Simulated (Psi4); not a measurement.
# SnCl2: property calculation

The run: property calculation of SnCl2, SMILES [Cl][Sn][Cl]. Method and program: PBE0/def2-QZVPP, RKS, core potentials def2 (Psi4 1.11).

The geometry comes from this level: PBE0-D4/def2-TZVP.

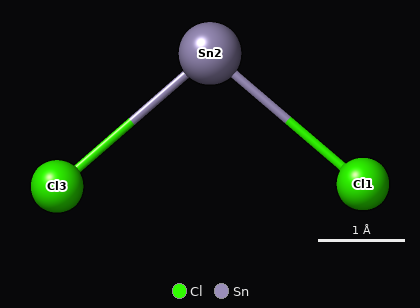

**Figure 1.** The structure as given in the input (ball-and-stick view, seen on its broad side; atoms are numbered from 1 in the order of the input). Sticks mark near contacts. Bond lengths as drawn: Cl–Sn 2.36 Å.

### Key numbers

```csv
quantity,value
outcome,converged
total energy,−1134.578445 hartree
basis functions,222
HOMO,−8.06 eV
LUMO,−3.14 eV
dipole moment,3.23 D
hardware,"1 thread of Intel Xeon @ 2.50GHz (Skylake/Cascade Lake), 16 GiB of memory available, shared host"
wall time,17 s
peak memory,1.2 GiB
```

### The input (job.inp)
```
memory 1600 mb

molecule {
  0 1
  Cl     1.154200     1.220700     0.756000
  Sn    -0.796900     0.518900    -0.376600
  Cl    -0.368200    -1.804500    -0.392600
  symmetry c1
}

set globals {
  puream               true
  scf_type             df
  dft_radial_points    99
  dft_spherical_points 590
}

E, wfn = energy('pbe0/def2-QZVPP', return_wfn=True)
oeprop(wfn, 'DIPOLE', 'QUADRUPOLE', 'MULLIKEN_CHARGES', 'LOWDIN_CHARGES', title='PBE0')
print_variables()
```

Run as:
```bash
psi4 job.inp job.out -n 1
```

### Output
```
Psi4 1.11 release

   => Loading Basis Set <=

    Name: DEF2-QZVPP
    Role: ORBITAL
    Keyword: BASIS

    !!!  WARNING: ECP capability is in beta. Please check occupations closely.  !!!

         ---------------------------------------------------------
                                   SCF
                              RKS Reference
                        1 Threads,   1525 MiB Core
         ---------------------------------------------------------

  ==> Geometry <==

    Molecular point group: c1
    Full point group: Cs

    Geometry (in Angstrom), charge = 0, multiplicity = 1:

       Center              X                  Y                   Z               Mass
    ------------   -----------------  -----------------  -----------------  -----------------
         CL           1.771640920976     1.004910468349    -0.000000000000    34.968852682000
         SN          -0.483403132348     0.300017903792     0.000000000000   119.902201630000
         CL          -0.114134443129    -2.033620432618     0.000000000000    34.968852682000

  Running in c1 symmetry.

  Rotational constants: A =      0.16002  B =      0.07539  C =      0.05125 [cm^-1]
  Rotational constants: A =   4797.17458  B =   2260.14019  C =   1536.31904 [MHz]
  Nuclear repulsion =  210.297974598311555

  Charge       = 0
  Multiplicity = 1
  Electrons    = 56
  Nalpha       = 28
  Nbeta        = 28

  ==> Algorithm <==

  SCF Algorithm Type is DF.
  DIIS enabled.
  MOM disabled.
  Fractional occupation disabled.
  Guess Type is SAD.
  Energy threshold   = 1.00e-06
  Density threshold  = 1.00e-06
  Integral threshold = 1.00e-12

  ==> Primary Basis <==

  Basis Set: DEF2-QZVPP
    Blend: DEF2-QZVPP
    Number of shells: 66
    Number of basis functions: 222
    Number of Cartesian functions: 276
    Spherical Harmonics?: true
    Max angular momentum: 4

  Core potential: DEF2-QZVPP
    Number of shells: 4
    Number of ECP primitives: 18
    Number of ECP core electrons: 28
    Max angular momentum: 3

  ==> DFT Potential <==

   => LibXC <=

    Version 7.1.2

   => Composite Functional: PBE0 <=

    PBE0 Hyb-GGA Exchange-Correlation Functional

    Deriv               =              1
    GGA                 =           TRUE
    Meta                =          FALSE

    Exchange Hybrid     =           TRUE
    MP2 Hybrid          =          FALSE

   => Exchange Functionals <=

    0.7500   Perdew, Burke & Ernzerhof

   => Exact (HF) Exchange <=

    0.2500               HF

   => Correlation Functionals <=

    1.0000   Perdew, Burke & Ernzerhof

   => LibXC Density Thresholds  <==

    XC_HYB_GGA_XC_PBEH:  1.00E-15

   => Molecular Quadrature <=

    Radial Scheme          =       TREUTLER
    Pruning Scheme         =           NONE
    Nuclear Scheme         =       TREUTLER

    Blocking Scheme        =         OCTREE
    BS radius alpha        =              1
    Pruning alpha          =              1
    Radial Points          =             99
    Spherical Points       =            590
    Total Points           =         167862
    Total Blocks           =           1392
    Max Points             =            256
    Max Functions          =            206
    Weights Tolerance      =       1.00E-15

   => Loading Basis Set <=

    Name: (DEF2-QZVPP AUX)
    Role: JKFIT
    Keyword: DF_BASIS_SCF

  ==> Integral Setup <==

  DFHelper Memory: AOs need 0.180 GiB; user supplied 0.390 GiB.
  SCF_SUBTYPE=INCORE selected. In-core MEM_DF algorithm will be used.
  Using in-core AOs.

  ==> MemDFJK: Density-Fitted J/K Matrices <==

    J tasked:                   Yes
    K tasked:                   Yes
    wK tasked:                   No
    Memory [MiB]:               399
    Algorithm:                 Core
    Schwarz Cutoff:           1E-12
    Mask sparsity (%):       4.8860
    Fitting Condition:        1E-10

   => Auxiliary Basis Set <=

  Basis Set: (DEF2-QZVPP AUX)
    Blend: DEF2-UNIVERSAL-JKFIT
    Number of shells: 122
    Number of basis functions: 474
    Number of Cartesian functions: 619
    Spherical Harmonics?: true
    Max angular momentum: 5

  Cached 100.0% of DFT collocation blocks in 0.728 [GiB].

  Minimum eigenvalue in the overlap matrix is 4.4540249163E-04.
  Reciprocal condition number of the overlap matrix is 7.8699309094E-05.
    Using symmetric orthogonalization.

  ==> Pre-Iterations <==

  SCF Guess: Superposition of Atomic Densities via on-the-fly atomic UHF (no occupation information).

   -------------------------
    Irrep   Nso     Nmo
   -------------------------
     A        222     222
   -------------------------
    Total     222     222
   -------------------------

  ==> Iterations <==

                           Total Energy        Delta E     RMS |[F,P]|

   @DF-RKS iter SAD: -1133.27530418670926   -1.13328e+03   0.00000e+00
   @DF-RKS iter   1: -1134.31545022517594   -1.04015e+00   3.69833e-03 DIIS/ADIIS
   @DF-RKS iter   2: -1134.29967907410742    1.57712e-02   4.01279e-03 DIIS/ADIIS
   @DF-RKS iter   3: -1134.57511781092421   -2.75439e-01   4.70460e-04 DIIS/ADIIS
   @DF-RKS iter   4: -1134.57782543974008   -2.70763e-03   1.59049e-04 DIIS/ADIIS
   @DF-RKS iter   5: -1134.57839345978937   -5.68020e-04   4.33385e-05 DIIS
   @DF-RKS iter   6: -1134.57844377869787   -5.03189e-05   8.63098e-06 DIIS
   @DF-RKS iter   7: -1134.57844475205889   -9.73361e-07   1.12475e-06 DIIS
   @DF-RKS iter   8: -1134.57844478112656   -2.90677e-08   3.42977e-07 DIIS
  Energy and wave function converged.

  ==> Post-Iterations <==

   Electrons on quadrature grid:
      Ntotal   =   55.9999998764 ; deviation = -1.236e-07

    Orbital Energies [Eh]
    ---------------------

    Doubly Occupied:

       1A   -101.695931     2A   -101.695925     3A     -9.518271
       4A     -9.518265     5A     -7.249543     6A     -7.249537
       7A     -7.246821     8A     -7.246815     9A     -7.245638
      10A     -7.245631    11A     -5.194031    12A     -3.530529
      13A     -3.524178    14A     -3.522048    15A     -1.094349
      16A     -1.091023    17A     -1.089490    18A     -1.089000
      19A     -1.083574    20A     -0.830234    21A     -0.812776
      22A     -0.501923    23A     -0.382573    24A     -0.354172
      25A     -0.350864    26A     -0.332957    27A     -0.322615
      28A     -0.296223

    Virtual:

      29A     -0.115477    30A     -0.033626    31A     -0.027444
      32A      0.042764    33A      0.058965    34A      0.071569
      35A      0.075767    36A      0.118990    37A      0.128007
      38A      0.130948    39A      0.136591    40A      0.163216
      41A      0.210842    42A      0.214310    43A      0.221841
      44A      0.235722    45A      0.238458    46A      0.258386
      47A      0.300100    48A      0.309996    49A      0.316740
      50A      0.332663    51A      0.341962    52A      0.348048
      53A      0.378754    54A      0.380000    55A      0.389198
      56A      0.430405    57A      0.452386    58A      0.474633
      59A      0.489215    60A      0.536604    61A      0.545262
      62A      0.550972    63A      0.555409    64A      0.560855
      65A      0.581985    66A      0.601182    67A      0.606015
      68A      0.626060    69A      0.664744    70A      0.698662
      71A      0.706462    72A      0.712479    73A      0.837453
      74A      0.863068    75A      1.101526    76A      1.103501
      77A      1.110372    78A      1.126552    79A      1.133354
      80A      1.140531    81A      1.141314    82A      1.141589
      83A      1.148518    84A      1.156394    85A      1.177548
      86A      1.195869    87A      1.209846    88A      1.214916
      89A      1.224950    90A      1.232767    91A      1.241997
      92A      1.246915    93A      1.274292    94A      1.279904
      95A      1.280823    96A      1.282832    97A      1.297828
      98A      1.310255    99A      1.310281   100A      1.319533
     101A      1.353119   102A      1.358100   103A      1.373551
     104A      1.396366   105A      1.437137   106A      1.463302
     107A      1.518979   108A      1.522881   109A      1.534635
     110A      1.559616   111A      1.578867   112A      1.581434
     113A      1.682684   114A      1.706060   115A      1.707159
     116A      1.727358   117A      1.750123   118A      1.750870
     119A      1.760758   120A      1.847517   121A      2.017166
     122A      2.036608   123A      2.065887   124A      2.127500
     125A      2.155430   126A      2.158171   127A      2.190761
     128A      2.267265   129A      2.322920   130A      2.477359
     131A      2.567919   132A      2.861554   133A      2.867353
     134A      2.871103   135A      2.874707   136A      2.876790
     137A      3.104380   138A      3.107184   139A      3.243266
     140A      3.254368   141A      3.257803   142A      3.280678
     143A      3.369200   144A      3.371617   145A      3.376297
     146A      3.426719   147A      3.543963   148A      3.576140
     149A      3.599649   150A      3.604135   151A      3.608766
     152A      3.608919   153A      3.608946   154A      3.609225
     155A      3.614253   156A      3.615039   157A      3.634199
     158A      3.651853   159A      3.652919   160A      3.670437
     161A      3.697047   162A      3.736566   163A      3.747219
     164A      3.797282   165A      3.852235   166A      3.912004
     167A      3.922747   168A      3.923729   169A      3.942282
     170A      3.944953   171A      3.945284   172A      3.948794
     173A      3.953576   174A      3.987973   175A      4.002217
     176A      4.034237   177A      4.055524   178A      4.069275
     179A      4.073537   180A      4.220536   181A      4.388371
     182A      4.389093   183A      4.428014   184A      4.464530
     185A      4.952716   186A      4.984403   187A      8.392780
     188A      8.434693   189A      9.079817   190A      9.107717
     191A      9.118051   192A      9.136038   193A      9.147500
     194A      9.365336   195A      9.403978   196A     10.660377
     197A     10.669565   198A     10.671153   199A     10.686354
     200A     10.751889   201A     10.757791   202A     10.759498
     203A     10.791161   204A     10.862929   205A     10.867611
     206A     12.177008   207A     28.698657   208A     28.727675
     209A     34.554603   210A     34.638341   211A     34.683861
     212A     41.831160   213A     41.832404   214A     41.832918
     215A     41.836670   216A     41.882405   217A     41.892491
     218A     72.383876   219A     98.279432   220A     98.307232
     221A    525.558145   222A    525.607735

    Final Occupation by Irrep:
              A
    DOCC [    28 ]
    NA   [    28 ]
    NB   [    28 ]

  @DF-RKS Final Energy: -1134.57844478112656

   => Energetics <=

    Nuclear Repulsion Energy =            210.2979745983115549
    One-Electron Energy =               -2067.4958862631601733
    Two-Electron Energy =                 778.8698289342705721
    DFT Exchange-Correlation Energy =     -56.2503620505484605
    Empirical Dispersion Energy =           0.0000000000000000
    VV10 Nonlocal Energy =                  0.0000000000000000
    Total Energy =                      -1134.5784447811265636

Computation Completed

Properties will be evaluated at   0.000000,   0.000000,   0.000000 [a0]

Properties computed using the SCF density matrix

 Multipole Moments:

 ------------------------------------------------------------------------------------
     Multipole            Electronic (a.u.)      Nuclear  (a.u.)        Total (a.u.)
 ------------------------------------------------------------------------------------

 L = 1.  Multiply by 2.5417464519 to convert [e a0] to [Debye]
 Dipole X            :        -34.2306417           33.1509764           -1.0796654
 Dipole Y            :         21.2448470          -20.5747249            0.6701221
 Dipole Z            :         -0.0000008           -0.0000000           -0.0000008
 Magnitude           :                                                    1.2707246

 ------------------------------------------------------------------------------------

	total time  =         16 seconds =       0.27 minutes

Properties will be evaluated at   0.000000,   0.000000,   0.000000 [a0]

Properties computed using the PBE0 density matrix

 Multipole Moments:

 ------------------------------------------------------------------------------------
     Multipole            Electronic (a.u.)      Nuclear  (a.u.)        Total (a.u.)
 ------------------------------------------------------------------------------------

 L = 1.  Multiply by 2.5417464519 to convert [e a0] to [Debye]
 Dipole X            :        -34.2306417           33.1509764           -1.0796654
 Dipole Y            :         21.2448470          -20.5747249            0.6701221
 Dipole Z            :         -0.0000008           -0.0000000           -0.0000008
 Magnitude           :                                                    1.2707246

 L = 2.  Multiply by 1.3450342976 to convert [e a0^2] to [Debye ang]
 Quadrupole XX       :       -248.2814089          209.6946364          -38.5867725
 Quadrupole XY       :       -112.5848850          110.7777944           -1.8070906
 Quadrupole XZ       :          0.0000005           -0.0000000            0.0000005
 Quadrupole YY       :       -359.8196545          319.4424881          -40.3771664
 Quadrupole YZ       :         -0.0000004           -0.0000000           -0.0000004
 Quadrupole ZZ       :        -34.4905361            0.0000000          -34.4905361
 Traceless XX        :        -34.0842091           33.3155949           -0.7686141
 Traceless YY        :       -145.6224546          143.0634466           -2.5590081
 Traceless ZZ        :        179.7066637         -176.3790415            3.3276222

 ------------------------------------------------------------------------------------
  Mulliken Charges: (a.u.)
   Center  Symbol    Alpha    Beta     Spin     Total
       1    CL     8.70164  8.70164  0.00000 -0.40328
       2    SN    10.59672 10.59672  0.00000  0.80656
       3    CL     8.70164  8.70164  0.00000 -0.40328

   Total alpha = 28.00000, Total beta = 28.00000, Total charge = -0.00000

  Lowdin Charges: (a.u.)
   Center  Symbol    Alpha    Beta     Spin     Total
       1    CL     8.44504  8.44504  0.00000  0.10992
       2    SN    11.10991 11.10991  0.00000 -0.21982
       3    CL     8.44505  8.44505  0.00000  0.10990

  Total alpha = 28.00000, Total beta = 28.00000, Total charge = -0.00000

  Variable Map:
  ----------------------------------------------------------------------------
  "CURRENT ENERGY"              =>   -1134.578444781127
  "CURRENT REFERENCE ENERGY"    =>   -1134.578444781127
  "DD SOLVATION ENERGY"         =>       0.000000000000
  "DFT FUNCTIONAL TOTAL ENERGY" =>   -1134.578444781127
  "DFT TOTAL ENERGY"            =>   -1134.578444781127
  "DFT VV10 ENERGY"             =>       0.000000000000
  "DFT XC ENERGY"               =>     -56.250362050548
  "GRID ELECTRONS ALPHA"        =>      27.999999938202
  "GRID ELECTRONS BETA"         =>      27.999999938202
  "GRID ELECTRONS TOTAL"        =>      55.999999876405
  "NUCLEAR REPULSION ENERGY"    =>     210.297974598312
  "ONE-ELECTRON ENERGY"         =>   -2067.495886263160
  "PCM POLARIZATION ENERGY"     =>       0.000000000000
  "PE ENERGY"                   =>       0.000000000000
  "SCF ITERATION ENERGY"        =>   -1134.578444781127
  "SCF ITERATIONS"              =>       8.000000000000
  "SCF TOTAL ENERGY"            =>   -1134.578444781127
  "TWO-ELECTRON ENERGY"         =>     778.869828934271
  "XC GRID RADIAL POINTS"       =>      99.000000000000
  "XC GRID SPHERICAL POINTS"    =>     590.000000000000
  "XC GRID TOTAL POINTS"        =>  167862.000000000000

  Array Variable Map:
  ----------------------------------------------------------------------------
  "CURRENT DIPOLE"              =>      -1.079665358013 ... -0.000000824835 1 by 3
  "PBE0 DIPOLE"                 =>      -1.079665358013 ... -0.000000824835 1 by 3
  "PBE0 QUADRUPOLE"             =>     -38.586772459198 ... -34.490536128998 1 by 6
  "SCF DIPOLE"                  =>      -1.079665358013 ... -0.000000824835 1 by 3
  "SCF TOTAL ENERGIES"          =>   -1133.275304186709 ... -1134.578444781127 1 by 9

    Psi4 run time: 0:00:15.36
```

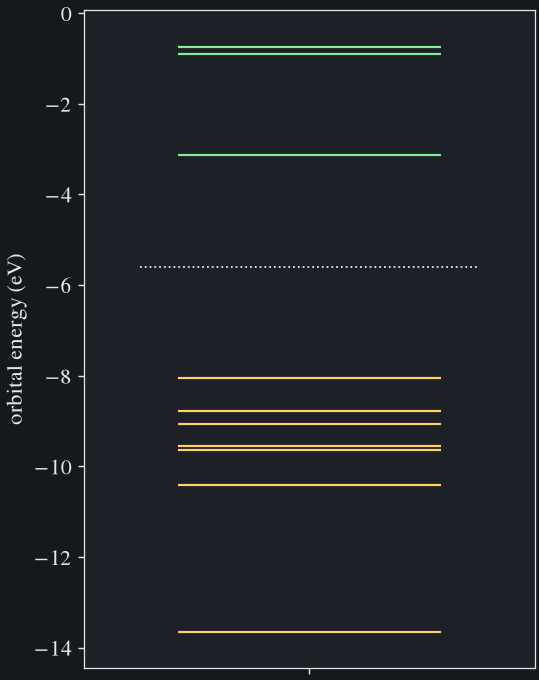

**Figure 2.** Orbital energies near the frontier; the dotted line parts filled from empty levels, and levels within 0.02 eV of each other stand side by side. Highest filled −8.06 eV, lowest empty −3.14 eV, 4.92 eV apart.

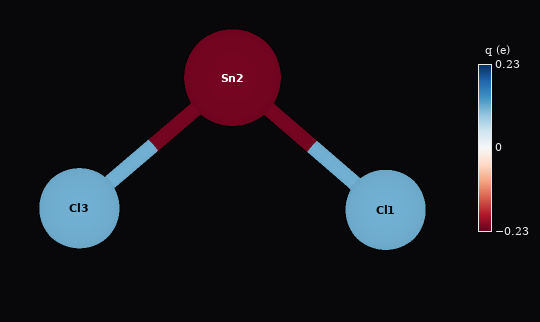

**Figure 3.** Löwdin charges, as the colour of each atom (ball-and-stick view, seen on its broad side; atoms are numbered from 1 in the order of the input). By element: Cl +0.11 and Sn −0.22 e.
